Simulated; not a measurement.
# Molecular dynamics of CH10Si4 (part 1 of 3)

- system: CH10Si4
- method: UKS B3LYP-D4/STO-3G

It belongs to a series of runs on one base structure; here: dynamics from the last frame of an earlier run. Figures and captions count atoms from 1; the log counts them from 0 in places.

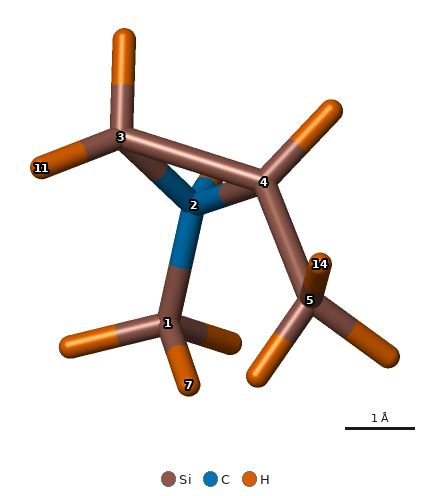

**Figure 1.** The structure as given in the input (stick view, seen at a tilt; atoms are numbered from 1 in the order of the input).

**Input file**
```yaml
crystal:
  periodic: [false, false, false]
  atoms:
    - { symbol: Si, position_ang: [-0.492396, -1.66515, 1.180541] }
    - { symbol: C, position_ang: [0.904734, -0.646228, 0.483682] }
    - { symbol: Si, position_ang: [1.505504, -0.655459, -1.289224] }
    - { symbol: Si, position_ang: [0.662624, 1.130981, -0.285935] }
    - { symbol: Si, position_ang: [-1.362479, 1.954127, -0.411854] }
    - { symbol: H, position_ang: [-0.463247, -1.552287, 2.596502] }
    - { symbol: H, position_ang: [-1.68164, -1.052894, 0.762021] }
    - { symbol: H, position_ang: [-0.648606, -3.085624, 0.733695] }
    - { symbol: H, position_ang: [1.673047, -0.711422, 1.22782] }
    - { symbol: H, position_ang: [3.012744, -0.617919, -1.167829] }
    - { symbol: H, position_ang: [0.961606, -1.418241, -2.24253] }
    - { symbol: H, position_ang: [1.69106, 1.998155, 0.248646] }
    - { symbol: H, position_ang: [-2.368563, 1.07806, -0.562624] }
    - { symbol: H, position_ang: [-1.310252, 2.899966, -1.502269] }
    - { symbol: H, position_ang: [-2.035572, 2.452629, 0.793232] }
magnetization:
  spin_polarized: true
basis:
  gaussian: { orbitals: STO-3G }
hamiltonian:
  xc: b3lyp
  dispersion: d4
md:
  timestep: 1.0
  n_steps: 225
  ensemble: nvt_langevin
  temperature: 1000.0
  initial_velocities: maxwell_boltzmann
  seed: 354834
  friction: 0.05
```

Command:
```bash
dft run input.yaml --threads 1 --pin off --max-ram 2048MiB --backend cpu --events-out ev --progress --plain --runs-dir out
```

**Log**
```
Engine: dft, x86_64-unknown-linux-gnu
Functional definition: B3LYP
  parameter a0 = 0.2
  parameter ax = 0.72
  parameter ac = 0.81
  exchange = (1 - a0 - ax)*slater_x + ax*b88_x + a0*exact_x
  correlation = (1 - ac)*vwn_rpa_c + ac*lyp_c
669 factors; integrals over basis functions are off by at most 1.2e-5 eV
mean field evaluation 1: about -32328.8050 eV, gradient 2.0e1 eV
mean field evaluation 2: about -32328.4176 eV, gradient 2.2e1 eV
mean field evaluation 4: about -32331.4367 eV, gradient 2.6e-1 eV
mean field evaluation 8: about -32331.3878 eV, gradient 6.4e-3 eV
mean field -32331.38775064 eV, -1188.1565848343 hartree, gradient 7.5e-6 eV, S^2 0.000000; 0 other end points of the search recorded, 0 dependent functions left out
the calculation of the forces begins
reference -32331.38798080 eV, -1188.1565932925 hartree; 36, 36 occupied and 15, 15 virtual orbitals, 669 factors
md step     0: t =     0.00 fs  T =   933.3 K  F+E_penalty+E_count = -32332.13083732 eV  E_kin = 1.809640 eV  (24 SCF iters)
these checks for a lower state are left out or cut short: starts, cluster_reference, orbital_swaps, neighbouring_geometries, increment
669 factors; integrals over basis functions are off by at most 1.3e-5 eV
mean field evaluation 16: about -32331.3063 eV, gradient 1.6e-2 eV
mean field -32331.25513774 eV, -1188.1517114003 hartree, gradient 4.8e-5 eV, S^2 0.000000; 0 other end points of the search recorded, 0 dependent functions left out
the calculation of the forces begins
reference -32331.25536836 eV, -1188.1517198751 hartree; 36, 36 occupied and 15, 15 virtual orbitals, 669 factors
md step     1: t =     1.00 fs  T =   916.8 K  F+E_penalty+E_count = -32331.99697781 eV  E_kin = 1.777519 eV  (23 SCF iters, 5 dispersion substeps)
[... from here on the SCF iterations and repeated set-up lines of each step are left out, up to the last step ...]
md step     2: t =     2.00 fs  T =   953.6 K  F+E_penalty+E_count = -32331.97437486 eV  E_kin = 1.848910 eV  (23 SCF iters, 5 dispersion substeps)
md step     3: t =     3.00 fs  T =  1027.1 K  F+E_penalty+E_count = -32331.99447315 eV  E_kin = 1.991540 eV  (23 SCF iters, 5 dispersion substeps)
md step     4: t =     4.00 fs  T =  1142.8 K  F+E_penalty+E_count = -32331.93418448 eV  E_kin = 2.215828 eV  (24 SCF iters, 5 dispersion substeps)
md step     5: t =     5.00 fs  T =  1022.2 K  F+E_penalty+E_count = -32331.84398679 eV  E_kin = 1.981926 eV  (25 SCF iters, 5 dispersion substeps)
md step     6: t =     6.00 fs  T =   936.9 K  F+E_penalty+E_count = -32331.76310088 eV  E_kin = 1.816647 eV  (24 SCF iters, 5 dispersion substeps)
md step     7: t =     7.00 fs  T =  1044.2 K  F+E_penalty+E_count = -32331.70531312 eV  E_kin = 2.024657 eV  (24 SCF iters, 5 dispersion substeps)
md step     8: t =     8.00 fs  T =  1177.3 K  F+E_penalty+E_count = -32331.67918471 eV  E_kin = 2.282661 eV  (24 SCF iters, 5 dispersion substeps)
md step     9: t =     9.00 fs  T =  1167.0 K  F+E_penalty+E_count = -32331.70299479 eV  E_kin = 2.262759 eV  (23 SCF iters, 5 dispersion substeps)
md step    10: t =    10.00 fs  T =  1191.1 K  F+E_penalty+E_count = -32331.86609513 eV  E_kin = 2.309351 eV  (22 SCF iters, 5 dispersion substeps)
md step    11: t =    11.00 fs  T =  1140.7 K  F+E_penalty+E_count = -32331.92495961 eV  E_kin = 2.211764 eV  (23 SCF iters, 5 dispersion substeps)
md step    12: t =    12.00 fs  T =   915.9 K  F+E_penalty+E_count = -32331.65722549 eV  E_kin = 1.775768 eV  (24 SCF iters, 5 dispersion substeps)
md step    13: t =    13.00 fs  T =   806.2 K  F+E_penalty+E_count = -32331.42431984 eV  E_kin = 1.563124 eV  (23 SCF iters, 5 dispersion substeps)
md step    14: t =    14.00 fs  T =   894.8 K  F+E_penalty+E_count = -32331.55838660 eV  E_kin = 1.734917 eV  (24 SCF iters, 5 dispersion substeps)
md step    15: t =    15.00 fs  T =   911.3 K  F+E_penalty+E_count = -32331.79592290 eV  E_kin = 1.766989 eV  (24 SCF iters, 5 dispersion substeps)
md step    16: t =    16.00 fs  T =   914.9 K  F+E_penalty+E_count = -32331.81494917 eV  E_kin = 1.773835 eV  (24 SCF iters, 5 dispersion substeps)
md step    17: t =    17.00 fs  T =   922.9 K  F+E_penalty+E_count = -32331.58360646 eV  E_kin = 1.789459 eV  (24 SCF iters, 5 dispersion substeps)
md step    18: t =    18.00 fs  T =   783.4 K  F+E_penalty+E_count = -32331.30614851 eV  E_kin = 1.518917 eV  (24 SCF iters, 5 dispersion substeps)
md step    19: t =    19.00 fs  T =   888.6 K  F+E_penalty+E_count = -32331.09817085 eV  E_kin = 1.722993 eV  (24 SCF iters, 5 dispersion substeps)
md step    20: t =    20.00 fs  T =   838.2 K  F+E_penalty+E_count = -32331.12523676 eV  E_kin = 1.625207 eV  (25 SCF iters, 5 dispersion substeps)
md step    21: t =    21.00 fs  T =   976.6 K  F+E_penalty+E_count = -32331.41138091 eV  E_kin = 1.893618 eV  (24 SCF iters, 5 dispersion substeps)
md step    22: t =    22.00 fs  T =  1205.8 K  F+E_penalty+E_count = -32331.69303765 eV  E_kin = 2.337974 eV  (24 SCF iters, 5 dispersion substeps)
md step    23: t =    23.00 fs  T =  1244.4 K  F+E_penalty+E_count = -32331.72516662 eV  E_kin = 2.412720 eV  (24 SCF iters, 5 dispersion substeps)
md step    24: t =    24.00 fs  T =  1046.8 K  F+E_penalty+E_count = -32331.36696269 eV  E_kin = 2.029617 eV  (24 SCF iters, 5 dispersion substeps)
md step    25: t =    25.00 fs  T =   951.1 K  F+E_penalty+E_count = -32330.93635277 eV  E_kin = 1.844114 eV  (24 SCF iters, 5 dispersion substeps)
md step    26: t =    26.00 fs  T =   879.0 K  F+E_penalty+E_count = -32330.89625593 eV  E_kin = 1.704208 eV  (24 SCF iters, 5 dispersion substeps)
md step    27: t =    27.00 fs  T =  1105.9 K  F+E_penalty+E_count = -32331.34169400 eV  E_kin = 2.144324 eV  (25 SCF iters, 5 dispersion substeps)
md step    28: t =    28.00 fs  T =  1284.8 K  F+E_penalty+E_count = -32331.65759614 eV  E_kin = 2.491069 eV  (23 SCF iters, 5 dispersion substeps)
md step    29: t =    29.00 fs  T =  1092.0 K  F+E_penalty+E_count = -32331.52077963 eV  E_kin = 2.117222 eV  (24 SCF iters, 5 dispersion substeps)
md step    30: t =    30.00 fs  T =   872.5 K  F+E_penalty+E_count = -32331.19276751 eV  E_kin = 1.691733 eV  (24 SCF iters, 5 dispersion substeps)
md step    31: t =    31.00 fs  T =   703.5 K  F+E_penalty+E_count = -32331.00285977 eV  E_kin = 1.363988 eV  (26 SCF iters, 5 dispersion substeps)
md step    32: t =    32.00 fs  T =   737.2 K  F+E_penalty+E_count = -32331.03968551 eV  E_kin = 1.429263 eV  (24 SCF iters, 5 dispersion substeps)
md step    33: t =    33.00 fs  T =   887.4 K  F+E_penalty+E_count = -32331.30599252 eV  E_kin = 1.720579 eV  (24 SCF iters, 5 dispersion substeps)
md step    34: t =    34.00 fs  T =  1173.9 K  F+E_penalty+E_count = -32331.71731644 eV  E_kin = 2.276100 eV  (25 SCF iters, 5 dispersion substeps)
md step    35: t =    35.00 fs  T =  1328.5 K  F+E_penalty+E_count = -32332.02899240 eV  E_kin = 2.575821 eV  (24 SCF iters, 5 dispersion substeps)
md step    36: t =    36.00 fs  T =  1308.8 K  F+E_penalty+E_count = -32331.99875721 eV  E_kin = 2.537697 eV  (25 SCF iters, 5 dispersion substeps)
md step    37: t =    37.00 fs  T =  1137.9 K  F+E_penalty+E_count = -32331.75145530 eV  E_kin = 2.206239 eV  (24 SCF iters, 5 dispersion substeps)
md step    38: t =    38.00 fs  T =   942.7 K  F+E_penalty+E_count = -32331.65754766 eV  E_kin = 1.827817 eV  (23 SCF iters, 5 dispersion substeps)
md step    39: t =    39.00 fs  T =   942.0 K  F+E_penalty+E_count = -32331.74379594 eV  E_kin = 1.826531 eV  (25 SCF iters, 5 dispersion substeps)
md step    40: t =    40.00 fs  T =   952.7 K  F+E_penalty+E_count = -32331.82138697 eV  E_kin = 1.847195 eV  (25 SCF iters, 5 dispersion substeps)
md step    41: t =    41.00 fs  T =   935.5 K  F+E_penalty+E_count = -32331.77406182 eV  E_kin = 1.813796 eV  (25 SCF iters, 5 dispersion substeps)
md step    42: t =    42.00 fs  T =   699.8 K  F+E_penalty+E_count = -32331.61460947 eV  E_kin = 1.356837 eV  (25 SCF iters, 5 dispersion substeps)
md step    43: t =    43.00 fs  T =   814.5 K  F+E_penalty+E_count = -32331.51250279 eV  E_kin = 1.579250 eV  (24 SCF iters, 5 dispersion substeps)
md step    44: t =    44.00 fs  T =   799.5 K  F+E_penalty+E_count = -32331.47779009 eV  E_kin = 1.550109 eV  (24 SCF iters, 5 dispersion substeps)
md step    45: t =    45.00 fs  T =   848.7 K  F+E_penalty+E_count = -32331.52214761 eV  E_kin = 1.645481 eV  (24 SCF iters, 5 dispersion substeps)
md step    46: t =    46.00 fs  T =   841.9 K  F+E_penalty+E_count = -32331.66736187 eV  E_kin = 1.632426 eV  (24 SCF iters, 5 dispersion substeps)
md step    47: t =    47.00 fs  T =  1058.9 K  F+E_penalty+E_count = -32331.91928172 eV  E_kin = 2.053134 eV  (24 SCF iters, 5 dispersion substeps)
md step    48: t =    48.00 fs  T =  1062.4 K  F+E_penalty+E_count = -32332.03950019 eV  E_kin = 2.059934 eV  (25 SCF iters, 5 dispersion substeps)
md step    49: t =    49.00 fs  T =  1056.7 K  F+E_penalty+E_count = -32331.94507510 eV  E_kin = 2.048824 eV  (24 SCF iters, 5 dispersion substeps)
md step    50: t =    50.00 fs  T =   999.1 K  F+E_penalty+E_count = -32331.85496033 eV  E_kin = 1.937082 eV  (25 SCF iters, 5 dispersion substeps)
md step    51: t =    51.00 fs  T =  1044.0 K  F+E_penalty+E_count = -32331.88094056 eV  E_kin = 2.024196 eV  (24 SCF iters, 5 dispersion substeps)
md step    52: t =    52.00 fs  T =  1004.1 K  F+E_penalty+E_count = -32331.88790877 eV  E_kin = 1.946865 eV  (24 SCF iters, 5 dispersion substeps)
md step    53: t =    53.00 fs  T =   824.0 K  F+E_penalty+E_count = -32331.76600058 eV  E_kin = 1.597717 eV  (25 SCF iters, 5 dispersion substeps)
md step    54: t =    54.00 fs  T =   859.6 K  F+E_penalty+E_count = -32331.59936854 eV  E_kin = 1.666749 eV  (24 SCF iters, 5 dispersion substeps)
md step    55: t =    55.00 fs  T =   784.0 K  F+E_penalty+E_count = -32331.49407928 eV  E_kin = 1.520013 eV  (25 SCF iters, 5 dispersion substeps)
md step    56: t =    56.00 fs  T =   630.1 K  F+E_penalty+E_count = -32331.34819083 eV  E_kin = 1.221659 eV  (24 SCF iters, 5 dispersion substeps)
md step    57: t =    57.00 fs  T =   664.7 K  F+E_penalty+E_count = -32331.15299954 eV  E_kin = 1.288849 eV  (25 SCF iters, 5 dispersion substeps)
md step    58: t =    58.00 fs  T =   584.0 K  F+E_penalty+E_count = -32331.09594243 eV  E_kin = 1.132348 eV  (25 SCF iters, 5 dispersion substeps)
md step    59: t =    59.00 fs  T =   769.5 K  F+E_penalty+E_count = -32331.36348558 eV  E_kin = 1.492029 eV  (25 SCF iters, 5 dispersion substeps)
md step    60: t =    60.00 fs  T =   958.6 K  F+E_penalty+E_count = -32331.73986566 eV  E_kin = 1.858653 eV  (25 SCF iters, 5 dispersion substeps)
md step    61: t =    61.00 fs  T =  1236.4 K  F+E_penalty+E_count = -32331.91850955 eV  E_kin = 2.397319 eV  (25 SCF iters, 5 dispersion substeps)
md step    62: t =    62.00 fs  T =  1365.5 K  F+E_penalty+E_count = -32331.82993360 eV  E_kin = 2.647617 eV  (25 SCF iters, 5 dispersion substeps)
md step    63: t =    63.00 fs  T =  1193.7 K  F+E_penalty+E_count = -32331.68322900 eV  E_kin = 2.314482 eV  (24 SCF iters, 5 dispersion substeps)
md step    64: t =    64.00 fs  T =  1239.7 K  F+E_penalty+E_count = -32331.68527260 eV  E_kin = 2.403643 eV  (24 SCF iters, 5 dispersion substeps)
md step    65: t =    65.00 fs  T =  1269.7 K  F+E_penalty+E_count = -32331.73092843 eV  E_kin = 2.461829 eV  (24 SCF iters, 5 dispersion substeps)
md step    66: t =    66.00 fs  T =  1215.3 K  F+E_penalty+E_count = -32331.70773759 eV  E_kin = 2.356274 eV  (24 SCF iters, 5 dispersion substeps)
md step    67: t =    67.00 fs  T =  1084.9 K  F+E_penalty+E_count = -32331.58826626 eV  E_kin = 2.103433 eV  (23 SCF iters, 5 dispersion substeps)
md step    68: t =    68.00 fs  T =  1169.3 K  F+E_penalty+E_count = -32331.44680246 eV  E_kin = 2.267142 eV  (23 SCF iters, 5 dispersion substeps)
md step    69: t =    69.00 fs  T =  1056.7 K  F+E_penalty+E_count = -32331.35834730 eV  E_kin = 2.048906 eV  (23 SCF iters, 5 dispersion substeps)
md step    70: t =    70.00 fs  T =   863.8 K  F+E_penalty+E_count = -32331.34826266 eV  E_kin = 1.674769 eV  (24 SCF iters, 5 dispersion substeps)
md step    71: t =    71.00 fs  T =  1032.2 K  F+E_penalty+E_count = -32331.49738685 eV  E_kin = 2.001270 eV  (23 SCF iters, 5 dispersion substeps)
md step    72: t =    72.00 fs  T =  1271.7 K  F+E_penalty+E_count = -32331.73390939 eV  E_kin = 2.465632 eV  (23 SCF iters, 5 dispersion substeps)
md step    73: t =    73.00 fs  T =  1198.6 K  F+E_penalty+E_count = -32331.88129964 eV  E_kin = 2.324012 eV  (23 SCF iters, 5 dispersion substeps)
md step    74: t =    74.00 fs  T =  1154.1 K  F+E_penalty+E_count = -32331.85016883 eV  E_kin = 2.237619 eV  (23 SCF iters, 5 dispersion substeps)
md step    75: t =    75.00 fs  T =  1103.4 K  F+E_penalty+E_count = -32331.67259065 eV  E_kin = 2.139315 eV  (23 SCF iters, 5 dispersion substeps)
md step    76: t =    76.00 fs  T =   905.5 K  F+E_penalty+E_count = -32331.53285559 eV  E_kin = 1.755741 eV  (23 SCF iters, 5 dispersion substeps)
md step    77: t =    77.00 fs  T =   916.1 K  F+E_penalty+E_count = -32331.59817344 eV  E_kin = 1.776317 eV  (23 SCF iters, 5 dispersion substeps)
md step    78: t =    78.00 fs  T =   956.9 K  F+E_penalty+E_count = -32331.78566640 eV  E_kin = 1.855430 eV  (24 SCF iters, 5 dispersion substeps)
md step    79: t =    79.00 fs  T =  1168.1 K  F+E_penalty+E_count = -32331.87596388 eV  E_kin = 2.264901 eV  (24 SCF iters, 5 dispersion substeps)
md step    80: t =    80.00 fs  T =  1005.4 K  F+E_penalty+E_count = -32331.82873091 eV  E_kin = 1.949319 eV  (24 SCF iters, 5 dispersion substeps)
md step    81: t =    81.00 fs  T =  1112.8 K  F+E_penalty+E_count = -32331.66881651 eV  E_kin = 2.157582 eV  (23 SCF iters, 5 dispersion substeps)
md step    82: t =    82.00 fs  T =  1001.0 K  F+E_penalty+E_count = -32331.44103965 eV  E_kin = 1.940789 eV  (24 SCF iters, 5 dispersion substeps)
md step    83: t =    83.00 fs  T =   938.5 K  F+E_penalty+E_count = -32331.36618750 eV  E_kin = 1.819672 eV  (24 SCF iters, 5 dispersion substeps)
md step    84: t =    84.00 fs  T =  1083.7 K  F+E_penalty+E_count = -32331.50307208 eV  E_kin = 2.101219 eV  (25 SCF iters, 5 dispersion substeps)
md step    85: t =    85.00 fs  T =  1129.9 K  F+E_penalty+E_count = -32331.67674706 eV  E_kin = 2.190675 eV  (23 SCF iters, 5 dispersion substeps)
md step    86: t =    86.00 fs  T =  1058.4 K  F+E_penalty+E_count = -32331.78120819 eV  E_kin = 2.052083 eV  (24 SCF iters, 5 dispersion substeps)
md step    87: t =    87.00 fs  T =  1100.9 K  F+E_penalty+E_count = -32331.77179450 eV  E_kin = 2.134557 eV  (24 SCF iters, 5 dispersion substeps)
md step    88: t =    88.00 fs  T =   919.7 K  F+E_penalty+E_count = -32331.62281671 eV  E_kin = 1.783293 eV  (24 SCF iters, 5 dispersion substeps)
md step    89: t =    89.00 fs  T =  1082.0 K  F+E_penalty+E_count = -32331.52126753 eV  E_kin = 2.097898 eV  (25 SCF iters, 5 dispersion substeps)
md step    90: t =    90.00 fs  T =  1092.8 K  F+E_penalty+E_count = -32331.55306672 eV  E_kin = 2.118753 eV  (24 SCF iters, 5 dispersion substeps)
md step    91: t =    91.00 fs  T =  1117.6 K  F+E_penalty+E_count = -32331.65787662 eV  E_kin = 2.166838 eV  (24 SCF iters, 5 dispersion substeps)
md step    92: t =    92.00 fs  T =   941.7 K  F+E_penalty+E_count = -32331.77011371 eV  E_kin = 1.825848 eV  (24 SCF iters, 5 dispersion substeps)
md step    93: t =    93.00 fs  T =  1040.9 K  F+E_penalty+E_count = -32331.90872344 eV  E_kin = 2.018159 eV  (24 SCF iters, 5 dispersion substeps)
md step    94: t =    94.00 fs  T =  1112.4 K  F+E_penalty+E_count = -32332.07421735 eV  E_kin = 2.156774 eV  (24 SCF iters, 5 dispersion substeps)
md step    95: t =    95.00 fs  T =  1142.2 K  F+E_penalty+E_count = -32332.19806350 eV  E_kin = 2.214626 eV  (24 SCF iters, 5 dispersion substeps)
md step    96: t =    96.00 fs  T =   910.1 K  F+E_penalty+E_count = -32332.16096938 eV  E_kin = 1.764579 eV  (23 SCF iters, 5 dispersion substeps)
md step    97: t =    97.00 fs  T =   783.1 K  F+E_penalty+E_count = -32332.01661505 eV  E_kin = 1.518350 eV  (23 SCF iters, 5 dispersion substeps)
md step    98: t =    98.00 fs  T =   918.1 K  F+E_penalty+E_count = -32331.98397155 eV  E_kin = 1.780142 eV  (23 SCF iters, 5 dispersion substeps)
md step    99: t =    99.00 fs  T =  1037.6 K  F+E_penalty+E_count = -32332.02718665 eV  E_kin = 2.011718 eV  (23 SCF iters, 5 dispersion substeps)
md step   100: t =   100.00 fs  T =  1059.4 K  F+E_penalty+E_count = -32331.88150560 eV  E_kin = 2.054164 eV  (23 SCF iters, 5 dispersion substeps)
md step   101: t =   101.00 fs  T =   925.1 K  F+E_penalty+E_count = -32331.67174336 eV  E_kin = 1.793744 eV  (23 SCF iters, 5 dispersion substeps)
md step   102: t =   102.00 fs  T =   752.9 K  F+E_penalty+E_count = -32331.68271223 eV  E_kin = 1.459870 eV  (23 SCF iters, 5 dispersion substeps)
md step   103: t =   103.00 fs  T =   811.9 K  F+E_penalty+E_count = -32331.76528170 eV  E_kin = 1.574201 eV  (23 SCF iters, 5 dispersion substeps)
md step   104: t =   104.00 fs  T =   892.0 K  F+E_penalty+E_count = -32331.61175910 eV  E_kin = 1.729577 eV  (24 SCF iters, 5 dispersion substeps)
md step   105: t =   105.00 fs  T =   779.7 K  F+E_penalty+E_count = -32331.31298318 eV  E_kin = 1.511671 eV  (24 SCF iters, 5 dispersion substeps)
md step   106: t =   106.00 fs  T =   755.1 K  F+E_penalty+E_count = -32331.14773883 eV  E_kin = 1.463971 eV  (26 SCF iters, 5 dispersion substeps)
md step   107: t =   107.00 fs  T =   820.5 K  F+E_penalty+E_count = -32331.27175603 eV  E_kin = 1.590955 eV  (24 SCF iters, 5 dispersion substeps)
md step   108: t =   108.00 fs  T =   964.6 K  F+E_penalty+E_count = -32331.47332413 eV  E_kin = 1.870281 eV  (23 SCF iters, 5 dispersion substeps)
md step   109: t =   109.00 fs  T =   957.0 K  F+E_penalty+E_count = -32331.50935182 eV  E_kin = 1.855561 eV  (23 SCF iters, 5 dispersion substeps)
md step   110: t =   110.00 fs  T =   883.3 K  F+E_penalty+E_count = -32331.53081951 eV  E_kin = 1.712716 eV  (24 SCF iters, 5 dispersion substeps)
md step   111: t =   111.00 fs  T =  1078.2 K  F+E_penalty+E_count = -32331.70602839 eV  E_kin = 2.090492 eV  (23 SCF iters, 5 dispersion substeps)
md step   112: t =   112.00 fs  T =   991.4 K  F+E_penalty+E_count = -32331.81676673 eV  E_kin = 1.922144 eV  (23 SCF iters, 5 dispersion substeps)
md step   113: t =   113.00 fs  T =  1121.9 K  F+E_penalty+E_count = -32331.75790049 eV  E_kin = 2.175298 eV  (23 SCF iters, 5 dispersion substeps)
md step   114: t =   114.00 fs  T =   952.8 K  F+E_penalty+E_count = -32331.78630368 eV  E_kin = 1.847395 eV  (23 SCF iters, 5 dispersion substeps)
md step   115: t =   115.00 fs  T =  1043.1 K  F+E_penalty+E_count = -32331.95161500 eV  E_kin = 2.022491 eV  (23 SCF iters, 5 dispersion substeps)
```

Run time: the B3LYP-D4/STO-3G dynamics run behind this (15 atoms in its input) took 14 min of wall time on one thread of Intel Xeon 6975P-C (Granite Rapids), with a peak memory of 0.22 GiB. The host was shared with other jobs. The program was a development build.
